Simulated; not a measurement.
# Run report: Mg₄O, geometry relaxation (part 1 of 5)

The run: geometry relaxation of Mg₄O (slab, 15 atoms in the cell). Method and program: DFT PBE+D3(BJ), scalar-relativistic, plane waves, PAW, no spin polarisation.

The structure derives from an entry of the Crystallography Open Database. The input holds or restrains some coordinates. It belongs to a series of runs on one base structure; here: 1 O3 a cell, upright, over a hollow Mg-Mg-Mg site. Figures and captions count atoms from 1; the log counts them from 0 in places.

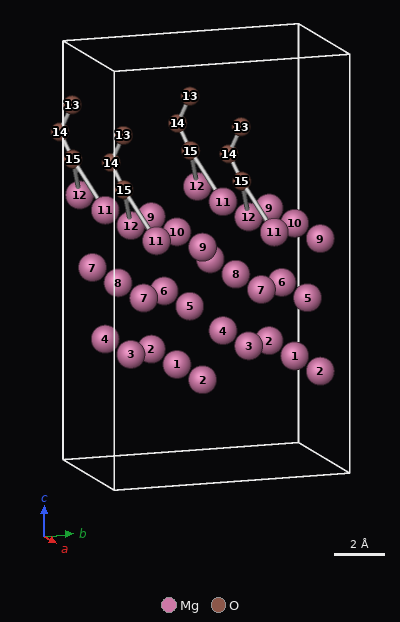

Fig. 1: The input geometry (ball-and-stick view of the 1 × 2 repeat of the cell, with the vacuum cut short, seen slightly off an axis; atoms are numbered from 1 in the order of the input).

## Summary

```csv
quantity,value
outcome,converged under the restraints of the input
electrons treated,138
free energy,−24794.2508 eV
"work function, top face",3.13 eV
"work function, bottom face",3.82 eV
Fermi energy,−0.148 eV
gap on the k-point mesh,none (metallic)
final volume,847.04 Å³
work function (upper face),3.13 eV
"largest force (length of the vector) at the end, held atoms and coordinates included",0.190 eV/Å
hardware,"4 threads of Arm Neoverse V1, 24 GiB of memory available, shared host"
wall time,16 min (CPU time 64 min)
peak memory,1.8 GiB
```

## Notes

The program warns: the exchange-correlation potential is rough where the density is thin.

## Input
```yaml
crystal:
  lattice:
    - [6.2975027379, 0.0, 0.0]
    - [0.0, 5.0545862331, 0.0]
    - [0.0, 0.0, 26.6102635767]
  atoms:
    - { symbol: Mg, position: [0.5, 0.75, 0.3006358797] }
    - { symbol: Mg, position: [0.0, 0.75, 0.3006358797] }
    - { symbol: Mg, position: [0.75, 0.25, 0.3347943623] }
    - { symbol: Mg, position: [0.25, 0.25, 0.3347943623] }
    - { symbol: Mg, position: [0.75, 0.75, 0.4031113275] }
    - { symbol: Mg, position: [0.25, 0.75, 0.4031113275] }
    - { symbol: Mg, position: [0.0, 0.25, 0.4344485489] }
    - { symbol: Mg, position: [0.5, 0.25, 0.4344485489] }
    - { symbol: Mg, position: [0.0, 0.75, 0.507066522] }
    - { symbol: Mg, position: [0.5, 0.75, 0.507066522] }
    - { symbol: Mg, position: [0.25, 0.25, 0.5354932206] }
    - { symbol: Mg, position: [0.75, 0.25, 0.5354932206] }
    - { symbol: O, position: [-0.0041359416, 0.0799479512, 0.6898509551] }
    - { symbol: O, position: [-0.0878419013, 0.011613248, 0.6445601598] }
    - { symbol: O, position: [0.0, 0.0833333333, 0.6053910626] }
basis:
  ecutwfc: 420
kpoints:
  mp_grid: { grid: [3, 4, 1] }
hamiltonian:
  xc: pbe
  dispersion: d3bj
scf:
  occupations: { method: gaussian, width: 0.1 }
output:
  forces: true
  eigenvalues: true
  write_density: true
  write_potential: true
  elf: true
  volumetric_format: npy
relax:
  adjacent_minimum: "off"
  f_tol: 0.04
  max_steps: 100
  constraints: [{ sites: [0, 1, 2, 3, 4, 5] }]
efield:
  axis: 3
  dipole_correction: true
  ramp_width: 0.04
```

Run as:
```bash
dft run input.yaml --threads 4 --pin off --max-ram 10240MiB --backend cpu --events-out ev --progress --plain --runs-dir out
```

## What the program printed
```
Engine: dft, aarch64-unknown-linux-gnu
Pseudopotentials: kind: paw
Pseudopotential: Mg, paw, valence charge 10, recommended cutoff 420 eV (normal), Mg.paw
Pseudopotential: O, paw, valence charge 6, recommended cutoff 420 eV (normal), O.paw
Functional definition: PBE
  parameter kappa = 0.804
  parameter beta = 0.06672455060314922
  exchange = pbe_x(kappa = kappa, mu = beta*pi^2/3)
  correlation = pbe_c(beta = beta)
Crystal: 15 atoms, lattice volume = 847.039 Å³
Basis set: ecut = 420 eV, 16605 PW (Γ), exchange–correlation on 90×72×360 points (8 copies of the dense FFT grid, shifted against one another)
Bands: 84, of which v1, the nominal top of the filled ones, is band 69 counted from 1 (68 counted from 0)
Symmetry: 1 space group operations
Space group: P1 (ITA 1), of the structure as read, at distance tolerance 9.5e-5 Å
k-points: 7 of 12 (time reversal used)
Non-local potential: Mg, projectors of the file, l = 0: 3, l = 1: 2, l = 2: 1
Non-local potential: O, projectors of the file, l = 0: 2, l = 1: 2, l = 2: 1
PAW form: soft (Blöchl's): semilocal exchange-correlation on the pseudo side does not see the compensation charge
PAW one-centre angular grid: Mg, 110 points (default); XC on 64 Gauss nodes
PAW one-centre angular grid: O, 110 points (default); XC on 64 Gauss nodes
Initial density: superposition of atomic densities (neutral atoms: chi_scale 0, normalization atom), corrected by the library's trained network
Initial wavefunctions: pseudopotential atomic-orbital guess
Functional: x = pbe(κ = 0.804, μ = 0.2195149727645171), c = pbe(β = 0.06672455060314922)
SCF iter   1: F=—  HF=-24780.438007 eV  |F-HF|=—  |Δ(HF+E_count)|=         —  Δρ=2.19e-2  dr2=1.55e1  ethr=1.77e-3  p=-0.397 e·Å  D=-8.49e-2 V/Å  ΔV_dip=2.26 eV  dr2_dipole=5.90e0  V_vac-E_F(+/−)=6.10/3.84 eV  ⟨swp⟩=16.3  Hψ=3653  notcnv=0  defer=5
efield: sawtooth ramp at fractional position 0.9752 (placed from the atoms, in the widest stretch of the axis that holds none; the zero of the levels goes with the place), width 0.0400; the density the first Hamiltonian is built on has a dipole p = -0.397 e·Å; the dipole correction subtracts the counter field D = -8.49e-2 V/Å, which shifts the + side's vacuum level by +2.26 eV against the − side's; the planar-averaged density in the ramp window peaks in size at 2.6e-5 e/Å³
preconditioner: auto → LDOS  [metal: Δε(μ)=0.059 eV  Ē_g=5.825 eV  σ=0.100 eV  W_gap=0.32  n_scr=122 (ndim 8)  ℏωp=7.7 eV  f_vac=0.583  D(μ)=8.01/eV (n_scr^D=30)  β→1.0]
SCF iter   2: F=—  HF=-24780.239462 eV  |F-HF|=—  |Δ(HF+E_count)|=   1.99e-1  Δρ=1.86e-2  dr2=9.58e0  ethr=1.77e-3  p=-0.640 e·Å  D=-1.37e-1 V/Å  ΔV_dip=3.64 eV  dr2_dipole=3.60e0  V_vac-E_F(+/−)=7.21/3.58 eV  ⟨swp⟩=2.0  Hψ=860  notcnv=0  defer=47
SCF iter   3: F=—  HF=-24780.294316 eV  |F-HF|=—  |Δ(HF+E_count)|=   5.49e-2  Δρ=1.39e-2  dr2=5.16e0  ethr=1.77e-3  p=-0.542 e·Å  D=-1.16e-1 V/Å  ΔV_dip=3.08 eV  dr2_dipole=1.65e0  V_vac-E_F(+/−)=6.70/3.61 eV  ⟨swp⟩=2.0  Hψ=767  notcnv=0  defer=46
SCF iter   4: F=—  HF=-24780.082559 eV  |F-HF|=—  |Δ(HF+E_count)|=   2.12e-1  Δρ=9.52e-3  dr2=2.88e0  ethr=1.77e-3  p=-0.518 e·Å  D=-1.11e-1 V/Å  ΔV_dip=2.94 eV  dr2_dipole=1.03e0  V_vac-E_F(+/−)=6.58/3.63 eV  ⟨swp⟩=2.0  Hψ=563  notcnv=0  defer=44
SCF iter   5: F=—  HF=-24780.060201 eV  |F-HF|=—  |Δ(HF+E_count)|=   2.24e-2  Δρ=7.27e-3  dr2=1.64e0  ethr=1.77e-3  p=-0.505 e·Å  D=-1.08e-1 V/Å  ΔV_dip=2.87 eV  dr2_dipole=5.66e-1  V_vac-E_F(+/−)=6.52/3.65 eV  ⟨swp⟩=1.1  Hψ=661  notcnv=0  defer=29
SCF iter   6: F=—  HF=-24780.037133 eV  |F-HF|=—  |Δ(HF+E_count)|=   2.31e-2  Δρ=4.48e-3  dr2=5.91e-1  ethr=1.19e-3  p=-0.483 e·Å  D=-1.03e-1 V/Å  ΔV_dip=2.74 eV  dr2_dipole=2.22e-1  V_vac-E_F(+/−)=6.44/3.70 eV  ⟨swp⟩=1.0  Hψ=538  notcnv=0  defer=37
SCF iter   7: F=—  HF=-24780.027827 eV  |F-HF|=—  |Δ(HF+E_count)|=   9.31e-3  Δρ=7.66e-4  dr2=1.60e-2  ethr=4.28e-4  p=-0.492 e·Å  D=-1.05e-1 V/Å  ΔV_dip=2.80 eV  dr2_dipole=6.12e-3  V_vac-E_F(+/−)=6.47/3.67 eV  ⟨swp⟩=2.0  Hψ=686  notcnv=0  defer=39
SCF iter   8: F=—  HF=-24780.026846 eV  |F-HF|=—  |Δ(HF+E_count)|=   9.81e-4  Δρ=3.54e-4  dr2=2.18e-3  ethr=1.16e-5  p=-0.496 e·Å  D=-1.06e-1 V/Å  ΔV_dip=2.82 eV  dr2_dipole=6.34e-4  V_vac-E_F(+/−)=6.49/3.67 eV  ⟨swp⟩=2.0  Hψ=621  notcnv=0  defer=39
SCF iter   9: F=—  HF=-24780.027125 eV  |F-HF|=—  |Δ(HF+E_count)|=   2.79e-4  Δρ=8.87e-4  dr2=2.66e-2  ethr=1.58e-6  p=-0.498 e·Å  D=-1.06e-1 V/Å  ΔV_dip=2.83 eV  dr2_dipole=1.01e-2  V_vac-E_F(+/−)=6.49/3.66 eV  ⟨swp⟩=2.0  Hψ=688  notcnv=0  defer=39  recentre
SCF iter  10: F=—  HF=-24780.026831 eV  |F-HF|=—  |Δ(HF+E_count)|=   2.94e-4  Δρ=4.88e-4  dr2=7.07e-3  ethr=1.58e-6  p=-0.495 e·Å  D=-1.06e-1 V/Å  ΔV_dip=2.82 eV  dr2_dipole=2.59e-3  V_vac-E_F(+/−)=6.48/3.67 eV  ⟨swp⟩=1.4  Hψ=548  notcnv=0  defer=39
SCF iter  11: F=—  HF=-24780.026743 eV  |F-HF|=—  |Δ(HF+E_count)|=   8.86e-5  Δρ=7.45e-5  dr2=1.20e-4  ethr=1.58e-6  p=-0.496 e·Å  D=-1.06e-1 V/Å  ΔV_dip=2.82 eV  dr2_dipole=4.11e-5  V_vac-E_F(+/−)=6.49/3.67 eV  ⟨swp⟩=1.0  Hψ=537  notcnv=0  defer=39
SCF iter  12: F=-24780.026743 eV  HF=-24780.026748 eV  |F-HF|=5.24e-6  |Δ(HF+E_count)|=   5.61e-6  Δρ=3.55e-5  dr2=1.20e-5  ethr=2.90e-8  p=-0.496 e·Å  D=-1.06e-1 V/Å  ΔV_dip=2.82 eV  dr2_dipole=9.88e-7  V_vac-E_F(+/−)=6.49/3.67 eV  ⟨swp⟩=21.6  Hψ=4886  notcnv=0
SCF 1 converged in 12 iterations: F = -24780.026743 eV  dr2 = 1.20e-5
  greatest PAW one-centre occupation: 1.000 electrons in one spin orbital (limit 2), on the Mg atom at site 7 (counted from 0), in its partial waves of l = 0
relax step   1: F+E_penalty+E_count = -24780.02674316 eV  Δ(F+E_penalty+E_count) = +0.000e0 eV  max|allowed force component| = 5.638e0 eV/Å  Δτ_max = 0.0000 Å  (12 SCF iters, dr2 threshold 4.00e-5 eV, accepted)
Initial density: handed on by an earlier stage of this run
Initial wavefunctions: those handed on with the density
SCF iter   1: F=—  HF=-24780.845828 eV  |F-HF|=—  |Δ(HF+E_count)|=         —  Δρ=2.41e-2  dr2=8.70e0  ethr=3.10e-3  p=-0.496 e·Å  D=-1.06e-1 V/Å  ΔV_dip=2.82 eV  dr2_dipole=2.78e0  V_vac-E_F(+/−)=6.55/3.73 eV  ⟨swp⟩=4.6  Hψ=1433  notcnv=0  defer=17
efield: sawtooth ramp at fractional position 0.9752 (handed on by an earlier solve), width 0.0400; the density the first Hamiltonian is built on has a dipole p = -0.496 e·Å; the dipole correction subtracts the counter field D = -1.06e-1 V/Å, which shifts the + side's vacuum level by +2.82 eV against the − side's; the planar-averaged density in the ramp window peaks in size at 2.1e-6 e/Å³
preconditioner: auto → LDOS  [metal: Δε(μ)=0.074 eV  Ē_g=5.686 eV  σ=0.100 eV  W_gap=0.39  n_scr=122 (ndim 8)  ℏωp=7.7 eV  f_vac=0.584  D(μ)=9.23/eV (n_scr^D=38)  β→1.0]
SCF iter   2: F=—  HF=-24780.527991 eV  |F-HF|=—  |Δ(HF+E_count)|=   3.18e-1  Δρ=1.27e-2  dr2=3.94e0  ethr=3.10e-3  p=-0.517 e·Å  D=-1.11e-1 V/Å  ΔV_dip=2.94 eV  dr2_dipole=1.51e0  V_vac-E_F(+/−)=6.54/3.60 eV  ⟨swp⟩=2.0  Hψ=877  notcnv=0  defer=48
SCF iter   3: F=—  HF=-24780.686872 eV  |F-HF|=—  |Δ(HF+E_count)|=   1.59e-1  Δρ=2.39e-3  dr2=1.28e-1  ethr=2.86e-3  p=-0.488 e·Å  D=-1.04e-1 V/Å  ΔV_dip=2.77 eV  dr2_dipole=3.95e-2  V_vac-E_F(+/−)=6.45/3.68 eV  ⟨swp⟩=2.0  Hψ=571  notcnv=0  defer=49
SCF iter   4: F=—  HF=-24780.685629 eV  |F-HF|=—  |Δ(HF+E_count)|=   1.24e-3  Δρ=5.96e-4  dr2=2.47e-3  ethr=9.25e-5  p=-0.490 e·Å  D=-1.05e-1 V/Å  ΔV_dip=2.78 eV  dr2_dipole=1.51e-4  V_vac-E_F(+/−)=6.45/3.67 eV  ⟨swp⟩=2.0  Hψ=607  notcnv=0  defer=54
SCF iter   5: F=—  HF=-24780.686377 eV  |F-HF|=—  |Δ(HF+E_count)|=   7.49e-4  Δρ=4.46e-4  dr2=1.94e-3  ethr=1.79e-6  p=-0.489 e·Å  D=-1.05e-1 V/Å  ΔV_dip=2.78 eV  dr2_dipole=1.30e-4  V_vac-E_F(+/−)=6.45/3.67 eV  ⟨swp⟩=2.0  Hψ=719  notcnv=0  defer=53
SCF iter   6: F=—  HF=-24780.686233 eV  |F-HF|=—  |Δ(HF+E_count)|=   1.45e-4  Δρ=2.80e-4  dr2=5.79e-4  ethr=1.41e-6  p=-0.489 e·Å  D=-1.04e-1 V/Å  ΔV_dip=2.78 eV  dr2_dipole=9.78e-6  V_vac-E_F(+/−)=6.45/3.67 eV  ⟨swp⟩=2.0  Hψ=615  notcnv=0  defer=53
SCF iter   7: F=—  HF=-24780.686369 eV  |F-HF|=—  |Δ(HF+E_count)|=   1.37e-4  Δρ=1.54e-4  dr2=1.62e-4  ethr=4.20e-7  p=-0.488 e·Å  D=-1.04e-1 V/Å  ΔV_dip=2.78 eV  dr2_dipole=3.80e-6  V_vac-E_F(+/−)=6.44/3.67 eV  ⟨swp⟩=2.0  Hψ=679  notcnv=0  defer=53
SCF iter   8: F=—  HF=-24780.686437 eV  |F-HF|=—  |Δ(HF+E_count)|=   6.75e-5  Δρ=1.05e-4  dr2=8.96e-5  ethr=7.25e-8  p=-0.488 e·Å  D=-1.04e-1 V/Å  ΔV_dip=2.78 eV  dr2_dipole=1.40e-7  V_vac-E_F(+/−)=6.44/3.67 eV  ⟨swp⟩=23.9  Hψ=5291  notcnv=0
SCF iter   9: F=-24780.686447 eV  HF=-24780.686459 eV  |F-HF|=1.15e-5  |Δ(HF+E_count)|=   2.19e-5  Δρ=7.49e-5  dr2=5.69e-5  ethr=6.49e-8  p=-0.488 e·Å  D=-1.04e-1 V/Å  ΔV_dip=2.78 eV  dr2_dipole=7.37e-6  V_vac-E_F(+/−)=6.44/3.67 eV  ⟨swp⟩=15.3  Hψ=5225  notcnv=0
SCF 2 converged in 9 iterations: F = -24780.686447 eV  dr2 = 5.69e-5
[... from here on the iterations of each SCF are left out, up to the last one ...]
relax step   2: F+E_penalty+E_count = -24780.68644712 eV  Δ(F+E_penalty+E_count) = -6.597e-1 eV  max|allowed force component| = 4.471e0 eV/Å  Δτ_max = 0.1947 Å  (9 SCF iters, dr2 threshold 1.00e-4 eV, accepted)
[... from here on the SCF iterations and repeated set-up lines of each step are left out, up to the last step ...]
SCF 3 converged in 11 iterations: F = -24781.392530 eV  dr2 = 2.09e-5
relax step   3: F+E_penalty+E_count = -24781.39253020 eV  Δ(F+E_penalty+E_count) = -7.061e-1 eV  max|allowed force component| = 3.483e0 eV/Å  Δτ_max = 0.1947 Å  (11 SCF iters, dr2 threshold 1.00e-4 eV, accepted)
SCF 4 converged in 10 iterations: F = -24782.022939 eV  dr2 = 1.16e-5
relax step   4: F+E_penalty+E_count = -24782.02293887 eV  Δ(F+E_penalty+E_count) = -6.304e-1 eV  max|allowed force component| = 2.519e0 eV/Å  Δτ_max = 0.1994 Å  (10 SCF iters, dr2 threshold 1.00e-4 eV, accepted)
SCF 5 converged in 10 iterations: F = -24782.533043 eV  dr2 = 7.40e-5
relax step   5: F+E_penalty+E_count = -24782.53304276 eV  Δ(F+E_penalty+E_count) = -5.101e-1 eV  max|allowed force component| = 1.697e0 eV/Å  Δτ_max = 0.1948 Å  (10 SCF iters, dr2 threshold 1.00e-4 eV, accepted)
SCF 6 converged in 11 iterations: F = -24782.961916 eV  dr2 = 1.39e-5
relax step   6: F+E_penalty+E_count = -24782.96191562 eV  Δ(F+E_penalty+E_count) = -4.289e-1 eV  max|allowed force component| = 1.605e0 eV/Å  Δτ_max = 0.1959 Å  (11 SCF iters, dr2 threshold 1.00e-4 eV, accepted)
SCF 7 converged in 17 iterations: F = -24783.384032 eV  dr2 = 2.50e-5
relax step   7: F+E_penalty+E_count = -24783.38403209 eV  Δ(F+E_penalty+E_count) = -4.221e-1 eV  max|allowed force component| = 1.656e0 eV/Å  Δτ_max = 0.1951 Å  (17 SCF iters, dr2 threshold 1.00e-4 eV, accepted)
SCF 8 converged in 13 iterations: F = -24783.745433 eV  dr2 = 3.91e-5
relax step   8: F+E_penalty+E_count = -24783.74543314 eV  Δ(F+E_penalty+E_count) = -3.614e-1 eV  max|allowed force component| = 9.635e-1 eV/Å  Δτ_max = 0.1907 Å  (13 SCF iters, dr2 threshold 1.00e-4 eV, accepted)
SCF 9 converged in 14 iterations: F = -24783.956753 eV  dr2 = 2.00e-7
relax step   9: F+E_penalty+E_count = -24783.95675275 eV  Δ(F+E_penalty+E_count) = -2.113e-1 eV  max|allowed force component| = 5.852e-1 eV/Å  Δτ_max = 0.1948 Å  (14 SCF iters, dr2 threshold 1.00e-4 eV, accepted)
SCF 10 converged in 12 iterations: F = -24784.183305 eV  dr2 = 2.80e-5
relax step  10: F+E_penalty+E_count = -24784.18330533 eV  Δ(F+E_penalty+E_count) = -2.266e-1 eV  max|allowed force component| = 6.691e-1 eV/Å  Δτ_max = 0.1971 Å  (12 SCF iters, dr2 threshold 1.00e-4 eV, accepted)
SCF 11 converged in 11 iterations: F = -24784.434515 eV  dr2 = 2.11e-5
relax step  11: F+E_penalty+E_count = -24784.43451473 eV  Δ(F+E_penalty+E_count) = -2.512e-1 eV  max|allowed force component| = 9.409e-1 eV/Å  Δτ_max = 0.1976 Å  (11 SCF iters, dr2 threshold 1.00e-4 eV, accepted)
SCF 12 converged in 11 iterations: F = -24784.815100 eV  dr2 = 4.62e-5
relax step  12: F+E_penalty+E_count = -24784.81509957 eV  Δ(F+E_penalty+E_count) = -3.806e-1 eV  max|allowed force component| = 1.139e0 eV/Å  Δτ_max = 0.1955 Å  (11 SCF iters, dr2 threshold 1.00e-4 eV, accepted)
SCF 13 converged in 9 iterations: F = -24785.374467 eV  dr2 = 6.09e-5
relax step  13: F+E_penalty+E_count = -24785.37446666 eV  Δ(F+E_penalty+E_count) = -5.594e-1 eV  max|allowed force component| = 1.025e0 eV/Å  Δτ_max = 0.1988 Å  (9 SCF iters, dr2 threshold 1.00e-4 eV, accepted)
SCF 14 converged in 10 iterations: F = -24785.968886 eV  dr2 = 4.03e-5
relax step  14: F+E_penalty+E_count = -24785.96888639 eV  Δ(F+E_penalty+E_count) = -5.944e-1 eV  max|allowed force component| = 9.821e-1 eV/Å  Δτ_max = 0.1949 Å  (10 SCF iters, dr2 threshold 1.00e-4 eV, accepted)
SCF 15 converged in 9 iterations: F = -24786.492328 eV  dr2 = 7.67e-5
relax step  15: F+E_penalty+E_count = -24786.49232761 eV  Δ(F+E_penalty+E_count) = -5.234e-1 eV  max|allowed force component| = 7.612e-1 eV/Å  Δτ_max = 0.1951 Å  (9 SCF iters, dr2 threshold 1.00e-4 eV, accepted)
SCF 16 converged in 10 iterations: F = -24786.543054 eV  dr2 = 2.48e-6
relax step  16: F+E_penalty+E_count = -24786.54305432 eV  Δ(F+E_penalty+E_count) = -5.073e-2 eV  max|allowed force component| = 1.376e0 eV/Å  Δτ_max = 0.1946 Å  (10 SCF iters, dr2 threshold 1.00e-4 eV, accepted)
SCF 17 converged in 7 iterations: F = -24786.737231 eV  dr2 = 9.21e-6
relax step  17: F+E_penalty+E_count = -24786.73723084 eV  Δ(F+E_penalty+E_count) = -1.942e-1 eV  max|allowed force component| = 3.076e-1 eV/Å  Δτ_max = 0.1937 Å  (7 SCF iters, dr2 threshold 1.00e-4 eV, accepted)
SCF 18 converged in 7 iterations: F = -24786.855811 eV  dr2 = 2.19e-6
relax step  18: F+E_penalty+E_count = -24786.85581123 eV  Δ(F+E_penalty+E_count) = -1.186e-1 eV  max|allowed force component| = 3.405e-1 eV/Å  Δτ_max = 0.1951 Å  (7 SCF iters, dr2 threshold 5.92e-6 eV, accepted)
SCF 19 converged in 7 iterations: F = -24787.034840 eV  dr2 = 1.72e-7
relax step  19: F+E_penalty+E_count = -24787.03483967 eV  Δ(F+E_penalty+E_count) = -1.790e-1 eV  max|allowed force component| = 5.293e-1 eV/Å  Δτ_max = 0.1950 Å  (7 SCF iters, dr2 threshold 7.25e-6 eV, accepted)
SCF 20 converged in 5 iterations: F = -24787.284229 eV  dr2 = 2.55e-5
relax step  20: F+E_penalty+E_count = -24787.28422863 eV  Δ(F+E_penalty+E_count) = -2.494e-1 eV  max|allowed force component| = 6.315e-1 eV/Å  Δτ_max = 0.1948 Å  (5 SCF iters, dr2 threshold 1.00e-4 eV, accepted)
SCF 21 converged in 5 iterations: F = -24787.486147 eV  dr2 = 4.63e-5
relax step  21: F+E_penalty+E_count = -24787.48614674 eV  Δ(F+E_penalty+E_count) = -2.019e-1 eV  max|allowed force component| = 6.772e-1 eV/Å  Δτ_max = 0.1955 Å  (5 SCF iters, dr2 threshold 1.00e-4 eV, accepted)
SCF 22 converged in 6 iterations: F = -24787.666260 eV  dr2 = 4.44e-5
relax step  22: F+E_penalty+E_count = -24787.66625992 eV  Δ(F+E_penalty+E_count) = -1.801e-1 eV  max|allowed force component| = 5.264e-1 eV/Å  Δτ_max = 0.2000 Å  (6 SCF iters, dr2 threshold 1.00e-4 eV, accepted)
SCF 23 converged in 6 iterations: F = -24787.806532 eV  dr2 = 4.55e-5
relax step  23: F+E_penalty+E_count = -24787.80653199 eV  Δ(F+E_penalty+E_count) = -1.403e-1 eV  max|allowed force component| = 4.986e-1 eV/Å  Δτ_max = 0.1951 Å  (6 SCF iters, dr2 threshold 1.00e-4 eV, accepted)
SCF 24 converged in 6 iterations: F = -24787.900517 eV  dr2 = 6.69e-5
relax step  24: F+E_penalty+E_count = -24787.90051681 eV  Δ(F+E_penalty+E_count) = -9.398e-2 eV  max|allowed force component| = 2.946e-1 eV/Å  Δτ_max = 0.1938 Å  (6 SCF iters, dr2 threshold 1.00e-4 eV, accepted)
SCF 25 converged in 6 iterations: F = -24787.947583 eV  dr2 = 1.87e-5
relax step  25: F+E_penalty+E_count = -24787.94758282 eV  Δ(F+E_penalty+E_count) = -4.707e-2 eV  max|allowed force component| = 2.504e-1 eV/Å  Δτ_max = 0.2000 Å  (6 SCF iters, dr2 threshold 3.03e-5 eV, accepted)
SCF 26 converged in 7 iterations: F = -24787.997263 eV  dr2 = 1.92e-6
relax step  26: F+E_penalty+E_count = -24787.99726257 eV  Δ(F+E_penalty+E_count) = -4.968e-2 eV  max|allowed force component| = 1.470e-1 eV/Å  Δτ_max = 0.1962 Å  (7 SCF iters, dr2 threshold 2.19e-5 eV, accepted)
SCF 27 converged in 7 iterations: F = -24788.070721 eV  dr2 = 3.82e-6
relax step  27: F+E_penalty+E_count = -24788.07072112 eV  Δ(F+E_penalty+E_count) = -7.346e-2 eV  max|allowed force component| = 3.089e-1 eV/Å  Δτ_max = 0.1951 Å  (7 SCF iters, dr2 threshold 7.45e-6 eV, accepted)
SCF 28 converged in 7 iterations: F = -24788.158900 eV  dr2 = 6.44e-6
relax step  28: F+E_penalty+E_count = -24788.15889970 eV  Δ(F+E_penalty+E_count) = -8.818e-2 eV  max|allowed force component| = 6.867e-1 eV/Å  Δτ_max = 0.1949 Å  (7 SCF iters, dr2 threshold 3.29e-5 eV, accepted)
SCF 29 converged in 9 iterations: F = -24788.397303 eV  dr2 = 3.30e-5
relax step  29: F+E_penalty+E_count = -24788.39730335 eV  Δ(F+E_penalty+E_count) = -2.384e-1 eV  max|allowed force component| = 1.315e0 eV/Å  Δτ_max = 0.1948 Å  (9 SCF iters, dr2 threshold 1.00e-4 eV, accepted)
SCF 30 converged in 10 iterations: F = -24789.069438 eV  dr2 = 2.93e-5
```
